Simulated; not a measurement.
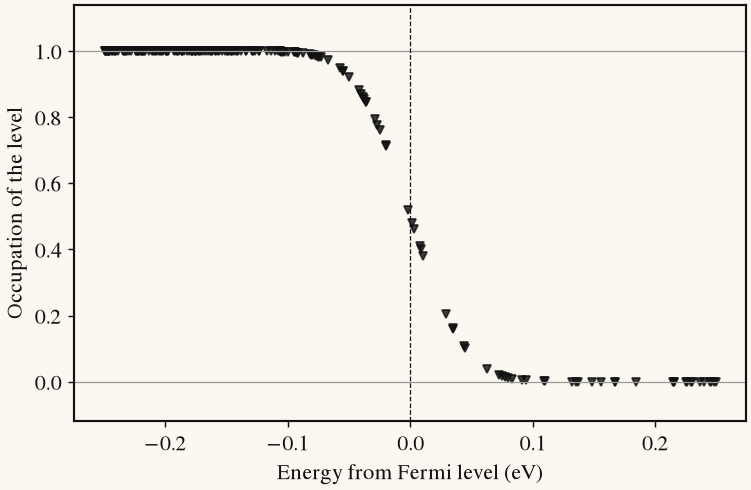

Occupations of the one-electron levels of the k mesh against their energy, from a run on YbSi2Ru2, space group I4/mmm, 5 atoms in the cell, with the program.

> Name the smearing function and its width.

Gaussian smearing with a width of 0.05 eV. The occupations stay between 0 and 1 and die off fast, as an error function; the slope at the Fermi level is 1/(√π × width).

The run behind this (5 atoms in its input) took 22 s of wall time on 8 threads of Arm Neoverse V1, with a peak memory of 1 GiB. The host was shared with other jobs. The program was a development build.
